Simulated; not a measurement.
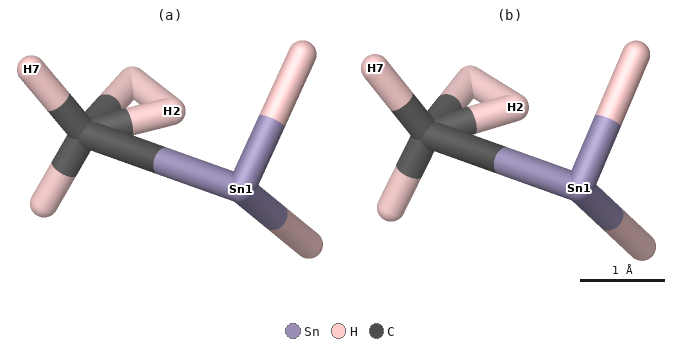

The structure of CH6Sn before (left) and after (right) a constrained relaxation, at one scale.

The picture is a stick view, seen at a tilt.

The reaction that was planned forms H2–H4 and breaks Sn1–H2, C3–H4 (atoms numbered from 1 in input order).

Theory: RKS PBE0-D4/def2-SVP. (held fixed: the distance between atoms 2 (H) and 4 (H), the distance between atoms 1 (Sn) and 2 (H), the distance between atoms 3 (C) and 4 (H), counting from 1; force threshold 0.08 eV/Å; at most 120 steps)

Q: Summarise the run.

A: The optimiser took 5 steps. An H atom moves most after the best rigid fit: 0.097 Å. Largest moves by element: H 0.097 Å, C 0.037 Å, Sn 0.032 Å. Some distances before and after: C–Sn 2.535 → 2.469 Å, H–Sn 1.829 → 1.793 Å, C–H 1.116 → 1.148 Å, C–H 1.073 → 1.091 Å. Bond angles that change, for instance: H–C–H 116.5° → 121.5°, Sn–C–H 62.4° → 65.3°, Sn–C–H 113.0° → 110.1°. The run took of the order of 15 core-seconds on a shared host.
